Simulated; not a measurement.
## GaH$_{2}$ClO: molecular dynamics (part 1 of 5)

System: GaH$_{2}$ClO.
Method: RKS PBE/def2-SVP.

It belongs to a series of runs on one base structure; here: dynamics from the start. Figures and captions count atoms from 1; the log counts them from 0 in places.

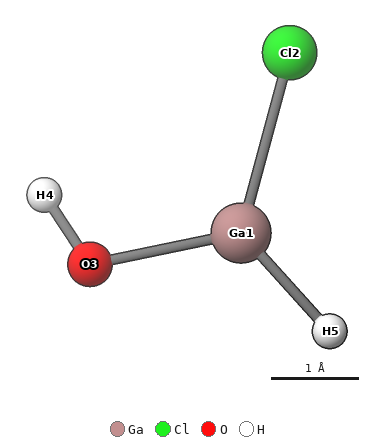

Fig. 1: The starting structure (ball-and-stick view, seen on its broad side; atoms are numbered from 1 in the order of the input). Sticks mark near contacts. Bond lengths as drawn: Cl–Ga 2.17 Å, Ga–H 1.56 Å, Ga–O 1.79 Å and H–O 0.98 Å.

### Input
```yaml
crystal:
  periodic: [false, false, false]
  atoms:
    - { symbol: Ga, position_ang: [-0.113897, -0.067577, -0.096496] }
    - { symbol: Cl, position_ang: [0.206121, -0.147513, 2.048] }
    - { symbol: O, position_ang: [1.32168, -0.403368, -1.116177] }
    - { symbol: H, position_ang: [2.117962, -0.591618, -0.584164] }
    - { symbol: H, position_ang: [-1.491367, 0.258176, -0.741063] }
basis:
  gaussian: { orbitals: def2-SVP }
hamiltonian:
  xc: pbe
md:
  timestep: 1.0
  n_steps: 250
  ensemble: nve
  temperature: 700.0
  initial_velocities: maxwell_boltzmann
  seed: 891464
```

Run on 1 thread of Arm Neoverse V2, 24 GiB of memory available, shared host.

Launch command:
```bash
dft run input.yaml --threads 1 --pin off --max-ram 2048MiB --backend cpu --events-out ev --progress --plain --runs-dir out
```

### The program's output
```
Engine: dft, aarch64-unknown-linux-gnu
Functional definition: PBE
  parameter kappa = 0.804
  parameter beta = 0.06672455060314922
  exchange = pbe_x(kappa = kappa, mu = beta*pi^2/3)
  correlation = pbe_c(beta = beta)
809 factors; their error is unknown
mean field evaluation 1: about -66947.6350 eV, gradient 6.5e1 eV
mean field evaluation 2: about -66851.2579 eV, gradient 1.9e2 eV
mean field evaluation 4: about -66954.1934 eV, gradient 1.9e1 eV
mean field evaluation 8: about -66954.8699 eV, gradient 7.4e-2 eV
mean field evaluation 16: about -66954.8362 eV, gradient 4.9e-5 eV
mean field -66954.83619340 eV, -2460.5448464894 hartree, gradient 4.9e-5 eV, S^2 0.000000; 0 other end points of the search recorded, 0 dependent functions left out
the calculation of the forces begins
reference -66954.83622756 eV, -2460.5448477447 hartree; 29, 29 occupied and 45, 45 virtual orbitals, 809 factors
md step     0: t =     0.00 fs  T =   700.0 K  F+E_penalty+E_count = -66954.83619340 eV  E_kin = 0.271446 eV  conserved = -66954.56474740 eV  (25 SCF iters)
these checks for a lower state are left out or cut short: starts, cluster_reference, orbital_swaps, neighbouring_geometries, increment
809 factors; their error is unknown
mean field -66954.82522881 eV, -2460.5444435483 hartree, gradient 6.3e-5 eV, S^2 0.000000; 0 other end points of the search recorded, 0 dependent functions left out
the calculation of the forces begins
reference -66954.82526307 eV, -2460.5444448074 hartree; 29, 29 occupied and 45, 45 virtual orbitals, 809 factors
md step     1: t =     1.00 fs  T =   674.2 K  F+E_penalty+E_count = -66954.82522881 eV  E_kin = 0.261430 eV  conserved = -66954.56379852 eV  (24 SCF iters)
[... from here on the SCF iterations and repeated set-up lines of each step are left out, up to the last step ...]
md step     2: t =     2.00 fs  T =   624.1 K  F+E_penalty+E_count = -66954.80460875 eV  E_kin = 0.242007 eV  conserved = -66954.56260151 eV  (24 SCF iters)
md step     3: t =     3.00 fs  T =   590.9 K  F+E_penalty+E_count = -66954.79175235 eV  E_kin = 0.229127 eV  conserved = -66954.56262584 eV  (24 SCF iters)
md step     4: t =     4.00 fs  T =   573.8 K  F+E_penalty+E_count = -66954.78621840 eV  E_kin = 0.222510 eV  conserved = -66954.56370856 eV  (24 SCF iters)
md step     5: t =     5.00 fs  T =   537.3 K  F+E_penalty+E_count = -66954.77251189 eV  E_kin = 0.208358 eV  conserved = -66954.56415356 eV  (24 SCF iters)
md step     6: t =     6.00 fs  T =   470.0 K  F+E_penalty+E_count = -66954.74523709 eV  E_kin = 0.182244 eV  conserved = -66954.56299321 eV  (24 SCF iters)
md step     7: t =     7.00 fs  T =   407.5 K  F+E_penalty+E_count = -66954.72054199 eV  E_kin = 0.158020 eV  conserved = -66954.56252196 eV  (24 SCF iters)
md step     8: t =     8.00 fs  T =   363.7 K  F+E_penalty+E_count = -66954.70477323 eV  E_kin = 0.141025 eV  conserved = -66954.56374838 eV  (24 SCF iters)
md step     9: t =     9.00 fs  T =   303.6 K  F+E_penalty+E_count = -66954.68171500 eV  E_kin = 0.117725 eV  conserved = -66954.56399011 eV  (24 SCF iters)
md step    10: t =    10.00 fs  T =   218.5 K  F+E_penalty+E_count = -66954.64751183 eV  E_kin = 0.084740 eV  conserved = -66954.56277186 eV  (25 SCF iters)
md step    11: t =    11.00 fs  T =   148.1 K  F+E_penalty+E_count = -66954.61934767 eV  E_kin = 0.057437 eV  conserved = -66954.56191045 eV  (25 SCF iters)
md step    12: t =    12.00 fs  T =   122.7 K  F+E_penalty+E_count = -66954.60999369 eV  E_kin = 0.047573 eV  conserved = -66954.56242099 eV  (25 SCF iters)
md step    13: t =    13.00 fs  T =   124.7 K  F+E_penalty+E_count = -66954.61197298 eV  E_kin = 0.048372 eV  conserved = -66954.56360141 eV  (25 SCF iters)
md step    14: t =    14.00 fs  T =   116.1 K  F+E_penalty+E_count = -66954.60865681 eV  E_kin = 0.045023 eV  conserved = -66954.56363367 eV  (25 SCF iters)
md step    15: t =    15.00 fs  T =    98.1 K  F+E_penalty+E_count = -66954.60042190 eV  E_kin = 0.038026 eV  conserved = -66954.56239634 eV  (25 SCF iters)
md step    16: t =    16.00 fs  T =   106.9 K  F+E_penalty+E_count = -66954.60401774 eV  E_kin = 0.041437 eV  conserved = -66954.56258071 eV  (25 SCF iters)
md step    17: t =    17.00 fs  T =   136.7 K  F+E_penalty+E_count = -66954.61693478 eV  E_kin = 0.053019 eV  conserved = -66954.56391580 eV  (25 SCF iters)
md step    18: t =    18.00 fs  T =   147.8 K  F+E_penalty+E_count = -66954.62099167 eV  E_kin = 0.057298 eV  conserved = -66954.56369322 eV  (24 SCF iters)
md step    19: t =    19.00 fs  T =   145.0 K  F+E_penalty+E_count = -66954.61858765 eV  E_kin = 0.056222 eV  conserved = -66954.56236589 eV  (25 SCF iters)
md step    20: t =    20.00 fs  T =   172.1 K  F+E_penalty+E_count = -66954.62863016 eV  E_kin = 0.066743 eV  conserved = -66954.56188750 eV  (26 SCF iters)
md step    21: t =    21.00 fs  T =   245.6 K  F+E_penalty+E_count = -66954.65813660 eV  E_kin = 0.095232 eV  conserved = -66954.56290461 eV  (25 SCF iters)
md step    22: t =    22.00 fs  T =   329.8 K  F+E_penalty+E_count = -66954.69209045 eV  E_kin = 0.127873 eV  conserved = -66954.56421733 eV  (25 SCF iters)
md step    23: t =    23.00 fs  T =   381.8 K  F+E_penalty+E_count = -66954.71197996 eV  E_kin = 0.148041 eV  conserved = -66954.56393879 eV  (25 SCF iters)
md step    24: t =    24.00 fs  T =   410.8 K  F+E_penalty+E_count = -66954.72205484 eV  E_kin = 0.159307 eV  conserved = -66954.56274810 eV  (25 SCF iters)
md step    25: t =    25.00 fs  T =   450.9 K  F+E_penalty+E_count = -66954.73813725 eV  E_kin = 0.174852 eV  conserved = -66954.56328549 eV  (25 SCF iters)
md step    26: t =    26.00 fs  T =   487.4 K  F+E_penalty+E_count = -66954.75334068 eV  E_kin = 0.189007 eV  conserved = -66954.56433396 eV  (25 SCF iters)
md step    27: t =    27.00 fs  T =   488.9 K  F+E_penalty+E_count = -66954.75335400 eV  E_kin = 0.189604 eV  conserved = -66954.56374967 eV  (24 SCF iters)
md step    28: t =    28.00 fs  T =   473.0 K  F+E_penalty+E_count = -66954.74598795 eV  E_kin = 0.183424 eV  conserved = -66954.56256422 eV  (24 SCF iters)
md step    29: t =    29.00 fs  T =   479.9 K  F+E_penalty+E_count = -66954.74852130 eV  E_kin = 0.186106 eV  conserved = -66954.56241508 eV  (24 SCF iters)
md step    30: t =    30.00 fs  T =   515.0 K  F+E_penalty+E_count = -66954.76319183 eV  E_kin = 0.199699 eV  conserved = -66954.56349269 eV  (24 SCF iters)
md step    31: t =    31.00 fs  T =   540.9 K  F+E_penalty+E_count = -66954.77415628 eV  E_kin = 0.209757 eV  conserved = -66954.56439904 eV  (24 SCF iters)
md step    32: t =    32.00 fs  T =   529.3 K  F+E_penalty+E_count = -66954.76890905 eV  E_kin = 0.205266 eV  conserved = -66954.56364321 eV  (24 SCF iters)
md step    33: t =    33.00 fs  T =   504.1 K  F+E_penalty+E_count = -66954.75814188 eV  E_kin = 0.195474 eV  conserved = -66954.56266834 eV  (24 SCF iters)
md step    34: t =    34.00 fs  T =   492.7 K  F+E_penalty+E_count = -66954.75461438 eV  E_kin = 0.191049 eV  conserved = -66954.56356503 eV  (24 SCF iters)
md step    35: t =    35.00 fs  T =   469.5 K  F+E_penalty+E_count = -66954.74634822 eV  E_kin = 0.182068 eV  conserved = -66954.56428001 eV  (24 SCF iters)
md step    36: t =    36.00 fs  T =   411.8 K  F+E_penalty+E_count = -66954.72296590 eV  E_kin = 0.159674 eV  conserved = -66954.56329183 eV  (25 SCF iters)
md step    37: t =    37.00 fs  T =   349.8 K  F+E_penalty+E_count = -66954.69779619 eV  E_kin = 0.135658 eV  conserved = -66954.56213812 eV  (25 SCF iters)
md step    38: t =    38.00 fs  T =   323.1 K  F+E_penalty+E_count = -66954.68759818 eV  E_kin = 0.125299 eV  conserved = -66954.56229892 eV  (24 SCF iters)
md step    39: t =    39.00 fs  T =   326.3 K  F+E_penalty+E_count = -66954.69006802 eV  E_kin = 0.126514 eV  conserved = -66954.56355414 eV  (24 SCF iters)
md step    40: t =    40.00 fs  T =   317.3 K  F+E_penalty+E_count = -66954.68720398 eV  E_kin = 0.123036 eV  conserved = -66954.56416776 eV  (24 SCF iters)
md step    41: t =    41.00 fs  T =   279.1 K  F+E_penalty+E_count = -66954.67122435 eV  E_kin = 0.108217 eV  conserved = -66954.56300698 eV  (24 SCF iters)
md step    42: t =    42.00 fs  T =   248.4 K  F+E_penalty+E_count = -66954.65856282 eV  E_kin = 0.096323 eV  conserved = -66954.56224031 eV  (26 SCF iters)
md step    43: t =    43.00 fs  T =   248.2 K  F+E_penalty+E_count = -66954.65961287 eV  E_kin = 0.096260 eV  conserved = -66954.56335260 eV  (25 SCF iters)
md step    44: t =    44.00 fs  T =   247.0 K  F+E_penalty+E_count = -66954.65963554 eV  E_kin = 0.095790 eV  conserved = -66954.56384566 eV  (25 SCF iters)
md step    45: t =    45.00 fs  T =   227.5 K  F+E_penalty+E_count = -66954.65110096 eV  E_kin = 0.088233 eV  conserved = -66954.56286790 eV  (25 SCF iters)
md step    46: t =    46.00 fs  T =   219.9 K  F+E_penalty+E_count = -66954.64735039 eV  E_kin = 0.085256 eV  conserved = -66954.56209478 eV  (25 SCF iters)
md step    47: t =    47.00 fs  T =   250.0 K  F+E_penalty+E_count = -66954.65958191 eV  E_kin = 0.096946 eV  conserved = -66954.56263613 eV  (25 SCF iters)
md step    48: t =    48.00 fs  T =   298.4 K  F+E_penalty+E_count = -66954.67965480 eV  E_kin = 0.115726 eV  conserved = -66954.56392917 eV  (25 SCF iters)
md step    49: t =    49.00 fs  T =   322.0 K  F+E_penalty+E_count = -66954.68901903 eV  E_kin = 0.124859 eV  conserved = -66954.56415968 eV  (25 SCF iters)
md step    50: t =    50.00 fs  T =   315.7 K  F+E_penalty+E_count = -66954.68525136 eV  E_kin = 0.122434 eV  conserved = -66954.56281728 eV  (25 SCF iters)
md step    51: t =    51.00 fs  T =   320.7 K  F+E_penalty+E_count = -66954.68688403 eV  E_kin = 0.124378 eV  conserved = -66954.56250619 eV  (25 SCF iters)
md step    52: t =    52.00 fs  T =   347.0 K  F+E_penalty+E_count = -66954.69824633 eV  E_kin = 0.134552 eV  conserved = -66954.56369395 eV  (25 SCF iters)
md step    53: t =    53.00 fs  T =   359.9 K  F+E_penalty+E_count = -66954.70332476 eV  E_kin = 0.139554 eV  conserved = -66954.56377039 eV  (25 SCF iters)
md step    54: t =    54.00 fs  T =   354.2 K  F+E_penalty+E_count = -66954.70012173 eV  E_kin = 0.137370 eV  conserved = -66954.56275219 eV  (24 SCF iters)
md step    55: t =    55.00 fs  T =   362.0 K  F+E_penalty+E_count = -66954.70275888 eV  E_kin = 0.140380 eV  conserved = -66954.56237910 eV  (25 SCF iters)
md step    56: t =    56.00 fs  T =   395.7 K  F+E_penalty+E_count = -66954.71671674 eV  E_kin = 0.153438 eV  conserved = -66954.56327850 eV  (25 SCF iters)
md step    57: t =    57.00 fs  T =   423.8 K  F+E_penalty+E_count = -66954.72878260 eV  E_kin = 0.164352 eV  conserved = -66954.56443062 eV  (25 SCF iters)
md step    58: t =    58.00 fs  T =   409.5 K  F+E_penalty+E_count = -66954.72285335 eV  E_kin = 0.158787 eV  conserved = -66954.56406638 eV  (25 SCF iters)
md step    59: t =    59.00 fs  T =   367.5 K  F+E_penalty+E_count = -66954.70502766 eV  E_kin = 0.142494 eV  conserved = -66954.56253406 eV  (25 SCF iters)
md step    60: t =    60.00 fs  T =   345.4 K  F+E_penalty+E_count = -66954.69655045 eV  E_kin = 0.133932 eV  conserved = -66954.56261886 eV  (25 SCF iters)
md step    61: t =    61.00 fs  T =   343.3 K  F+E_penalty+E_count = -66954.69691382 eV  E_kin = 0.133125 eV  conserved = -66954.56378833 eV  (24 SCF iters)
md step    62: t =    62.00 fs  T =   326.9 K  F+E_penalty+E_count = -66954.69035854 eV  E_kin = 0.126770 eV  conserved = -66954.56358898 eV  (25 SCF iters)
md step    63: t =    63.00 fs  T =   300.2 K  F+E_penalty+E_count = -66954.67897491 eV  E_kin = 0.116410 eV  conserved = -66954.56256444 eV  (27 SCF iters)
md step    64: t =    64.00 fs  T =   296.3 K  F+E_penalty+E_count = -66954.67727300 eV  E_kin = 0.114915 eV  conserved = -66954.56235798 eV  (25 SCF iters)
md step    65: t =    65.00 fs  T =   321.6 K  F+E_penalty+E_count = -66954.68809583 eV  E_kin = 0.124721 eV  conserved = -66954.56337511 eV  (25 SCF iters)
md step    66: t =    66.00 fs  T =   339.9 K  F+E_penalty+E_count = -66954.69624744 eV  E_kin = 0.131822 eV  conserved = -66954.56442527 eV  (25 SCF iters)
md step    67: t =    67.00 fs  T =   317.7 K  F+E_penalty+E_count = -66954.68700614 eV  E_kin = 0.123187 eV  conserved = -66954.56381866 eV  (24 SCF iters)
md step    68: t =    68.00 fs  T =   276.2 K  F+E_penalty+E_count = -66954.66949898 eV  E_kin = 0.107109 eV  conserved = -66954.56239044 eV  (25 SCF iters)
md step    69: t =    69.00 fs  T =   259.3 K  F+E_penalty+E_count = -66954.66327194 eV  E_kin = 0.100538 eV  conserved = -66954.56273407 eV  (25 SCF iters)
md step    70: t =    70.00 fs  T =   259.5 K  F+E_penalty+E_count = -66954.66432577 eV  E_kin = 0.100640 eV  conserved = -66954.56368582 eV  (25 SCF iters)
md step    71: t =    71.00 fs  T =   248.4 K  F+E_penalty+E_count = -66954.65956852 eV  E_kin = 0.096326 eV  conserved = -66954.56324244 eV  (25 SCF iters)
md step    72: t =    72.00 fs  T =   237.6 K  F+E_penalty+E_count = -66954.65451625 eV  E_kin = 0.092148 eV  conserved = -66954.56236781 eV  (25 SCF iters)
md step    73: t =    73.00 fs  T =   255.7 K  F+E_penalty+E_count = -66954.66165785 eV  E_kin = 0.099171 eV  conserved = -66954.56248699 eV  (25 SCF iters)
md step    74: t =    74.00 fs  T =   297.8 K  F+E_penalty+E_count = -66954.67910490 eV  E_kin = 0.115478 eV  conserved = -66954.56362712 eV  (25 SCF iters)
md step    75: t =    75.00 fs  T =   324.2 K  F+E_penalty+E_count = -66954.69007517 eV  E_kin = 0.125708 eV  conserved = -66954.56436760 eV  (25 SCF iters)
md step    76: t =    76.00 fs  T =   313.1 K  F+E_penalty+E_count = -66954.68472376 eV  E_kin = 0.121406 eV  conserved = -66954.56331735 eV  (26 SCF iters)
md step    77: t =    77.00 fs  T =   299.9 K  F+E_penalty+E_count = -66954.67841360 eV  E_kin = 0.116310 eV  conserved = -66954.56210388 eV  (26 SCF iters)
md step    78: t =    78.00 fs  T =   321.7 K  F+E_penalty+E_count = -66954.68774298 eV  E_kin = 0.124759 eV  conserved = -66954.56298433 eV  (25 SCF iters)
md step    79: t =    79.00 fs  T =   354.3 K  F+E_penalty+E_count = -66954.70128845 eV  E_kin = 0.137380 eV  conserved = -66954.56390836 eV  (25 SCF iters)
md step    80: t =    80.00 fs  T =   367.6 K  F+E_penalty+E_count = -66954.70579378 eV  E_kin = 0.142551 eV  conserved = -66954.56324275 eV  (26 SCF iters)
md step    81: t =    81.00 fs  T =   380.2 K  F+E_penalty+E_count = -66954.70981536 eV  E_kin = 0.147415 eV  conserved = -66954.56240051 eV  (25 SCF iters)
md step    82: t =    82.00 fs  T =   419.2 K  F+E_penalty+E_count = -66954.72532034 eV  E_kin = 0.162561 eV  conserved = -66954.56275924 eV  (25 SCF iters)
md step    83: t =    83.00 fs  T =   471.2 K  F+E_penalty+E_count = -66954.74677846 eV  E_kin = 0.182739 eV  conserved = -66954.56403938 eV  (25 SCF iters)
md step    84: t =    84.00 fs  T =   493.2 K  F+E_penalty+E_count = -66954.75570071 eV  E_kin = 0.191260 eV  conserved = -66954.56444024 eV  (24 SCF iters)
md step    85: t =    85.00 fs  T =   475.6 K  F+E_penalty+E_count = -66954.74742010 eV  E_kin = 0.184438 eV  conserved = -66954.56298200 eV  (26 SCF iters)
md step    86: t =    86.00 fs  T =   464.5 K  F+E_penalty+E_count = -66954.74238983 eV  E_kin = 0.180139 eV  conserved = -66954.56225053 eV  (24 SCF iters)
md step    87: t =    87.00 fs  T =   482.2 K  F+E_penalty+E_count = -66954.75050503 eV  E_kin = 0.186973 eV  conserved = -66954.56353166 eV  (24 SCF iters)
md step    88: t =    88.00 fs  T =   491.4 K  F+E_penalty+E_count = -66954.75459334 eV  E_kin = 0.190573 eV  conserved = -66954.56402084 eV  (24 SCF iters)
md step    89: t =    89.00 fs  T =   473.9 K  F+E_penalty+E_count = -66954.74689047 eV  E_kin = 0.183764 eV  conserved = -66954.56312633 eV  (25 SCF iters)
md step    90: t =    90.00 fs  T =   456.6 K  F+E_penalty+E_count = -66954.73962920 eV  E_kin = 0.177046 eV  conserved = -66954.56258342 eV  (25 SCF iters)
md step    91: t =    91.00 fs  T =   458.1 K  F+E_penalty+E_count = -66954.74087942 eV  E_kin = 0.177635 eV  conserved = -66954.56324395 eV  (24 SCF iters)
md step    92: t =    92.00 fs  T =   455.9 K  F+E_penalty+E_count = -66954.74104037 eV  E_kin = 0.176794 eV  conserved = -66954.56424683 eV  (24 SCF iters)
md step    93: t =    93.00 fs  T =   418.8 K  F+E_penalty+E_count = -66954.72619367 eV  E_kin = 0.162385 eV  conserved = -66954.56380858 eV  (24 SCF iters)
md step    94: t =    94.00 fs  T =   363.9 K  F+E_penalty+E_count = -66954.70335901 eV  E_kin = 0.141132 eV  conserved = -66954.56222697 eV  (24 SCF iters)
md step    95: t =    95.00 fs  T =   339.6 K  F+E_penalty+E_count = -66954.69408791 eV  E_kin = 0.131681 eV  conserved = -66954.56240676 eV  (24 SCF iters)
md step    96: t =    96.00 fs  T =   341.8 K  F+E_penalty+E_count = -66954.69633629 eV  E_kin = 0.132557 eV  conserved = -66954.56377945 eV  (24 SCF iters)
md step    97: t =    97.00 fs  T =   329.6 K  F+E_penalty+E_count = -66954.69154028 eV  E_kin = 0.127814 eV  conserved = -66954.56372622 eV  (24 SCF iters)
md step    98: t =    98.00 fs  T =   301.8 K  F+E_penalty+E_count = -66954.67981853 eV  E_kin = 0.117039 eV  conserved = -66954.56277990 eV  (24 SCF iters)
md step    99: t =    99.00 fs  T =   289.3 K  F+E_penalty+E_count = -66954.67478217 eV  E_kin = 0.112203 eV  conserved = -66954.56257946 eV  (24 SCF iters)
md step   100: t =   100.00 fs  T =   299.2 K  F+E_penalty+E_count = -66954.67947722 eV  E_kin = 0.116007 eV  conserved = -66954.56347012 eV  (24 SCF iters)
md step   101: t =   101.00 fs  T =   300.2 K  F+E_penalty+E_count = -66954.68068967 eV  E_kin = 0.116416 eV  conserved = -66954.56427334 eV  (24 SCF iters)
md step   102: t =   102.00 fs  T =   267.3 K  F+E_penalty+E_count = -66954.66712159 eV  E_kin = 0.103671 eV  conserved = -66954.56345081 eV  (24 SCF iters)
md step   103: t =   103.00 fs  T =   228.8 K  F+E_penalty+E_count = -66954.65068175 eV  E_kin = 0.088719 eV  conserved = -66954.56196259 eV  (24 SCF iters)
md step   104: t =   104.00 fs  T =   230.0 K  F+E_penalty+E_count = -66954.65160889 eV  E_kin = 0.089202 eV  conserved = -66954.56240690 eV  (24 SCF iters)
md step   105: t =   105.00 fs  T =   259.6 K  F+E_penalty+E_count = -66954.66437195 eV  E_kin = 0.100686 eV  conserved = -66954.56368606 eV  (24 SCF iters)
md step   106: t =   106.00 fs  T =   277.5 K  F+E_penalty+E_count = -66954.67124321 eV  E_kin = 0.107609 eV  conserved = -66954.56363431 eV  (24 SCF iters)
md step   107: t =   107.00 fs  T =   281.8 K  F+E_penalty+E_count = -66954.67215214 eV  E_kin = 0.109280 eV  conserved = -66954.56287261 eV  (26 SCF iters)
md step   108: t =   108.00 fs  T =   297.0 K  F+E_penalty+E_count = -66954.67792141 eV  E_kin = 0.115180 eV  conserved = -66954.56274179 eV  (24 SCF iters)
md step   109: t =   109.00 fs  T =   327.3 K  F+E_penalty+E_count = -66954.69039980 eV  E_kin = 0.126903 eV  conserved = -66954.56349653 eV  (24 SCF iters)
md step   110: t =   110.00 fs  T =   346.8 K  F+E_penalty+E_count = -66954.69855534 eV  E_kin = 0.134478 eV  conserved = -66954.56407739 eV  (24 SCF iters)
md step   111: t =   111.00 fs  T =   339.8 K  F+E_penalty+E_count = -66954.69494336 eV  E_kin = 0.131764 eV  conserved = -66954.56317947 eV  (24 SCF iters)
md step   112: t =   112.00 fs  T =   338.3 K  F+E_penalty+E_count = -66954.69312429 eV  E_kin = 0.131167 eV  conserved = -66954.56195719 eV  (25 SCF iters)
md step   113: t =   113.00 fs  T =   379.3 K  F+E_penalty+E_count = -66954.70982172 eV  E_kin = 0.147093 eV  conserved = -66954.56272847 eV  (25 SCF iters)
md step   114: t =   114.00 fs  T =   439.8 K  F+E_penalty+E_count = -66954.73457816 eV  E_kin = 0.170564 eV  conserved = -66954.56401441 eV  (24 SCF iters)
md step   115: t =   115.00 fs  T =   477.2 K  F+E_penalty+E_count = -66954.74886281 eV  E_kin = 0.185055 eV  conserved = -66954.56380801 eV  (25 SCF iters)
md step   116: t =   116.00 fs  T =   493.7 K  F+E_penalty+E_count = -66954.75445357 eV  E_kin = 0.191458 eV  conserved = -66954.56299557 eV  (24 SCF iters)
md step   117: t =   117.00 fs  T =   515.3 K  F+E_penalty+E_count = -66954.76278659 eV  E_kin = 0.199821 eV  conserved = -66954.56296534 eV  (24 SCF iters)
md step   118: t =   118.00 fs  T =   542.3 K  F+E_penalty+E_count = -66954.77411403 eV  E_kin = 0.210278 eV  conserved = -66954.56383573 eV  (24 SCF iters)
md step   119: t =   119.00 fs  T =   544.8 K  F+E_penalty+E_count = -66954.77558312 eV  E_kin = 0.211245 eV  conserved = -66954.56433793 eV  (24 SCF iters)
md step   120: t =   120.00 fs  T =   509.1 K  F+E_penalty+E_count = -66954.76063373 eV  E_kin = 0.197427 eV  conserved = -66954.56320631 eV  (24 SCF iters)
md step   121: t =   121.00 fs  T =   473.0 K  F+E_penalty+E_count = -66954.74547555 eV  E_kin = 0.183417 eV  conserved = -66954.56205845 eV  (24 SCF iters)
md step   122: t =   122.00 fs  T =   470.1 K  F+E_penalty+E_count = -66954.74540988 eV  E_kin = 0.182290 eV  conserved = -66954.56311972 eV  (24 SCF iters)
```

Run time: the PBE/def2-SVP dynamics run behind this (5 atoms in its input) took 5.9 min on one thread of Arm Neoverse V2. The machine was shared, and the program was a development build.
